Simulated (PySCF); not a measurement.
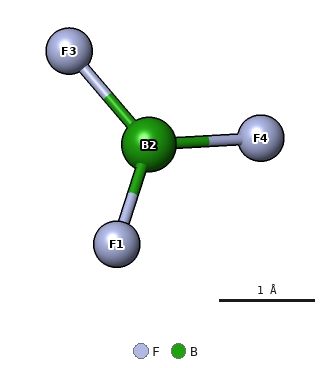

Figure 1. The input geometry (ball-and-stick view, seen at a tilt; atoms are numbered from 1 in the order of the input).

**BF$_{3}$: spin–spin coupling calculation**

- system: BF$_{3}$ (boron trifluoride)
- method: PBE0/LANL2DZ indirect spin-spin coupling, non-relativistic, gas phase (PySCF 2.14.0)

Some settings of this run were made unusual or wrong on purpose. The geometry comes from this level: GFN2-xTB. Figures and captions count atoms from 1; the log counts them from 0 in places.

## Log
```
final grid: 46024 points
cycle   1  E = -304.1987479048  dE =  6.193e+00  |g| = 7.447e+00  |ddm| = 1.797e+01
cycle   2  E = -316.0238687249  dE = -1.183e+01  |g| = 5.426e+00  |ddm| = 1.697e+01
cycle   3  E = -323.9685186522  dE = -7.945e+00  |g| = 1.148e+00  |ddm| = 4.420e+00
cycle   4  E = -324.1907288900  dE = -2.222e-01  |g| = 4.427e-01  |ddm| = 7.909e-01
cycle   5  E = -324.2158210774  dE = -2.509e-02  |g| = 2.258e-01  |ddm| = 3.527e-01
cycle   6  E = -324.2246823392  dE = -8.861e-03  |g| = 1.393e-02  |ddm| = 1.422e-01
cycle   7  E = -324.2247329560  dE = -5.062e-05  |g| = 3.756e-03  |ddm| = 2.212e-02
cycle   8  E = -324.2247344933  dE = -1.537e-06  |g| = 2.386e-03  |ddm| = 3.643e-03
cycle   9  E = -324.2247354889  dE = -9.956e-07  |g| = 4.850e-05  |ddm| = 1.576e-03
cycle  10  E = -324.2247354894  dE = -4.829e-10  |g| = 8.379e-06  |ddm| = 4.039e-05
converged SCF energy = -324.2247354894

Indirect spin-spin couplings (Hz)
  i      j    bonds     total        FC       PSO       DSO        SD
  0 F    1 B    1     -4.290    32.978   -39.126     1.619     0.239
  0 F    2 F    2   -189.292    45.772  -244.860    -0.686    10.481
  0 F    3 F    2   -189.290    45.703  -244.785    -0.686    10.478
  1 B    2 F    1     -4.281    32.987   -39.125     1.619     0.239
  1 B    3 F    1     -4.312    32.955   -39.123     1.619     0.238
  2 F    3 F    2   -189.376    45.543  -244.707    -0.687    10.475
```

This output came from the following input.

## Input
```
{"job": {"kind": "j", "xc": "PBE0", "basis": "LANL2DZ", "scf": {"guess": "1e", "max_cycle": 79}}, "charge": 0, "multiplicity": 1}
F     -1.105591    -0.560885     0.700206
B      0.002599     0.001294     0.316704
F      1.144974    -0.474101     0.716906
F     -0.031747     1.038466    -0.467115
```

The first line tells a small driver script what to run in PySCF; the rest is the geometry in Å.

Launch command:
```bash
OMP_NUM_THREADS=1 python <driver script> task.json out
```

## Outcome

- outcome: converged
- total energy: −324.224735 hartree
- HOMO: −12.57 eV
- LUMO: −0.01 eV
- dipole moment: 0.00 D
- hardware: 1 CPU thread, shared host
- wall time: 0.99 s
- peak memory: 0.39 GiB

## What went wrong

Some settings of this run were drawn to be unusual or wrong. It converged; results that depend on the unusual settings are not reference values.

Hardware: one thread of Arm Neoverse V2. The machine was shared with other jobs.
